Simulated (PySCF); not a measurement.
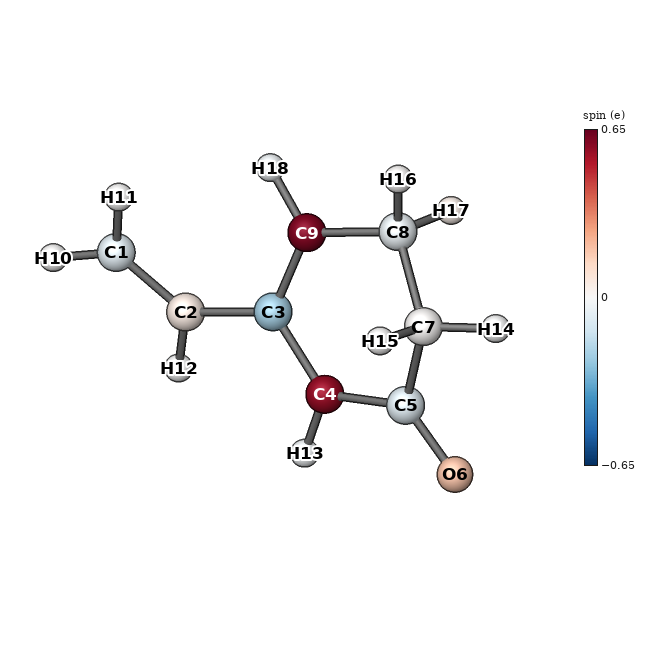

Atoms are coloured by their Mulliken spin populations. The species is neutral and a spin doublet. The geometry was computed by an optimisation with GFN2-xTB. No frequency run is at hand to confirm it as a minimum. Method: UKS B3LYP, pcH-1 on C H O, non-relativistic (PySCF 2.14.0).

Which atom carries the largest spin population?

C9 (0.60 e).

Which atom has the lowest spin population?

C3 (−0.22 e); a negative value comes from spin polarisation.

List the Mulliken spin populations.

| atom | value (e) |
| --- | --- |
| C1 | −0.07 |
| C2 | 0.05 |
| C3 | −0.22 |
| C4 | 0.57 |
| C5 | −0.07 |
| O6 | 0.18 |
| C7 | 0.01 |
| C8 | −0.05 |
| C9 | 0.60 |
| H10 | 0.00 |
| H11 | 0.00 |
| H12 | 0.00 |
| H13 | −0.02 |
| H14 | 0.00 |
| H15 | 0.00 |
| H16 | 0.01 |
| H17 | 0.04 |
| H18 | −0.03 |

Mulliken values depend strongly on the basis set.

Run time: the PySCF run behind this (18 atoms in its input) needed 83 s on one thread of AMD EPYC 7B13, with a peak memory of 1.1 GiB. The host was shared, so the time is rough.
